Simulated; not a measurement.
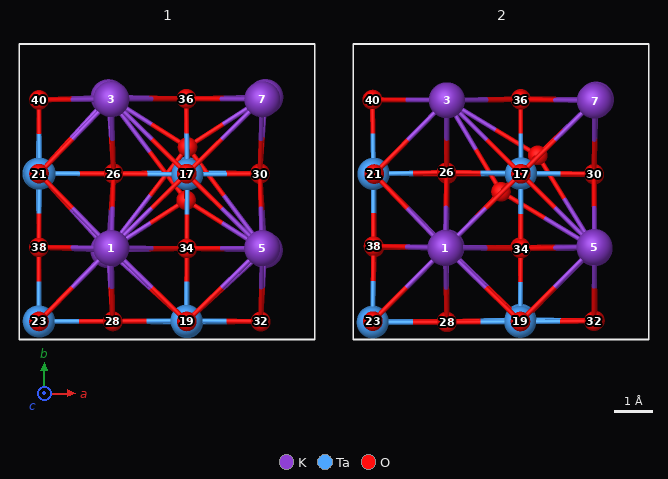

Two geometries of a defect cell of composition K8Ta8O25 (cell charge +1), drawn at one scale. One is the start of a relaxation, the other its converged end. A ball-and-stick model of the cell of the calculation (origin shifted), seen along the c axis.

The calculation used an electronic-structure code, DFT, PBEsol, PAW, plane waves. Settings: plane-wave cutoff 420 eV; k-point mesh 1 × 1 × 1; mesh shifted by (0.25, 0.25, 0.25); collinear spin; atoms relaxed in a fixed cell; force threshold 0.03 eV/Å; at most 80 steps.

Question: Which geometry has the lower energy?

Answer: Structure 1 is the relaxed one. The largest move is that of an O atom, 0.56 Å along [2 −1 0]. Largest moves by element: O 0.56 Å, K 0.15 Å, Ta 0.07 Å. The cell doesn't change. Near-neighbour distances that change, for instance: K–O 2.870 → 3.477 Å, K–O 2.937 → 3.477 Å, K–O 2.949 → 2.516 Å, K–O 2.094 → 2.497 Å. Among the angles between lasting bonds that change: K–O–O 179.0° → 124.2°, K–O–O 177.8° → 124.2°, K–O–O 75.9° → 120.7°. After 14 geometry steps the energy has fallen by 1.179 eV per cell of the calculation. Largest force component: 2.6 eV/Å at the start, 0.027 eV/Å at the end. The run took 3.1 min on 7 threads of Arm Neoverse-V2, peak memory 1.5 GiB.

Limits of the set-up: the periodic images lie only 8.0 Å apart, so the values are limited by the cell's size; the cell is charged, on a uniform background, and energies carry no finite-size correction.
